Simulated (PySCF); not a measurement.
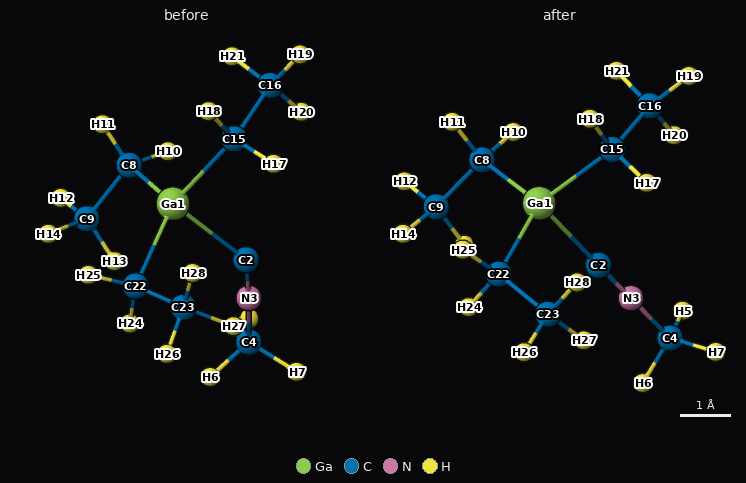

The structure of C8H18GaN before (left) and after (right) a relaxation, at one scale.

Style: ball-and-stick. Shown from a free direction.

The start comes from GFN2-xTB. Its atoms were then displaced at random by about 0.03 Å.

Method: PBE0-D3(BJ)/def2-SVP geometry optimisation, gas phase (PySCF). 

Summarise the run.

The largest move after the best rigid fit is that of H5, 1.25 Å. Largest moves by element: H 1.25 Å, C 1.01 Å, N 0.20 Å, Ga 0.14 Å. Near-neighbour distances that change, for instance: Ga1–C15 2.129 → 2.005 Å, C4–H5 0.984 → 1.099 Å, C23–H28 1.012 → 1.102 Å, C15–C16 1.610 → 1.525 Å. Among the angles between lasting bonds that change: Ga1–C2–N3 139.8° → 179.1°, H20–C16–H21 115.5° → 106.3°, H12–C9–H13 115.4° → 106.6°. The energy falls by 174.8 kJ/mol in 13 geometry steps.

Timing: the PBE0-D3(BJ)/def2-SVP geometry optimisation behind this (28 atoms in its input) took 3.2 min of wall time on 2 threads of AMD EPYC 9R45, with a peak memory of 1.6 GiB. The host was shared, so the time is rough.
